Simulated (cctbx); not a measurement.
# Bonding in the diffraction of KZnF₃

KZnF₃ (space group Pm3̄m, No. 221), a = 4.100 Å. Static structure factors of the conventional cell, from a density by PBE in GPAW (a 550 eV cutoff and 5 × 5 × 5 k-points), are set against those of free spherical atoms at the same places. The cell and the atoms were relaxed with PBE first. The right panel gives the relative changes of the structure factors for X-rays and for electrons, without the weakest reflections.

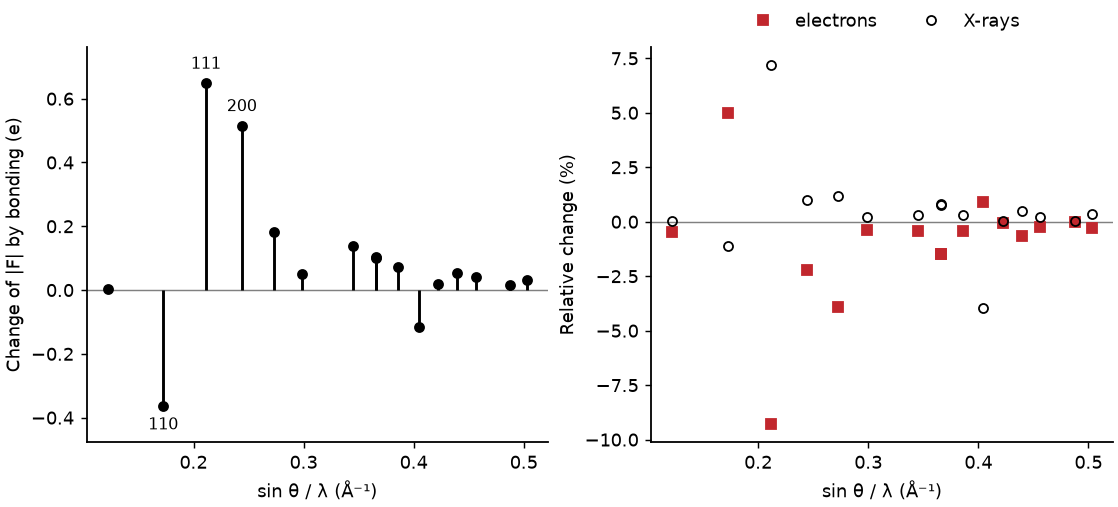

Among the reflections shown the largest change is on 111: |F| goes from 9.02 to 9.67 e, a change of +7.2 %. Past 0.34 Å⁻¹ no reflection shown changes by more than 0.14 e. The outer electrons, which bonding moves, are spread out in space, so they scatter to low angles; the compact cores rule the rest.

| reflection | d (Å) | free atoms (e) | crystal (e) | change (e) |
| --- | --- | --- | --- | --- |
| 100 | 4.100 | 19.03 | 19.04 | 0.004 |
| 110 | 2.899 | 32.68 | 32.31 | −0.364 |
| 111 | 2.367 | 9.02 | 9.67 | 0.648 |
| 200 | 2.050 | 52.77 | 53.28 | 0.515 |
| 210 | 1.833 | 15.32 | 15.50 | 0.182 |
| 211 | 1.674 | 26.61 | 26.66 | 0.051 |
| 220 | 1.450 | 42.32 | 42.46 | 0.137 |
| 221 | 1.367 | 12.92 | 13.02 | 0.102 |

Unless a measurement is named, the values are calculated.

Measured cost of this study's runs, whether or not they are used above (KZnF3), on shared hosts:

| program | run | level | atoms | k-mesh | cutoff | hardware | wall time |
| --- | --- | --- | --- | --- | --- | --- | --- |
| GPAW | SCF and density | PBE | 5 | 5×5×5 | 550 eV | 4 MPI ranks of Arm Neoverse V1 | 8.7 s |
| cctbx | structure factors | – | – | – | – | 1 thread of Arm Neoverse V1 | 0.31 s |

Each time is that of one step. Some steps read the files of earlier runs, which need not all be listed here.
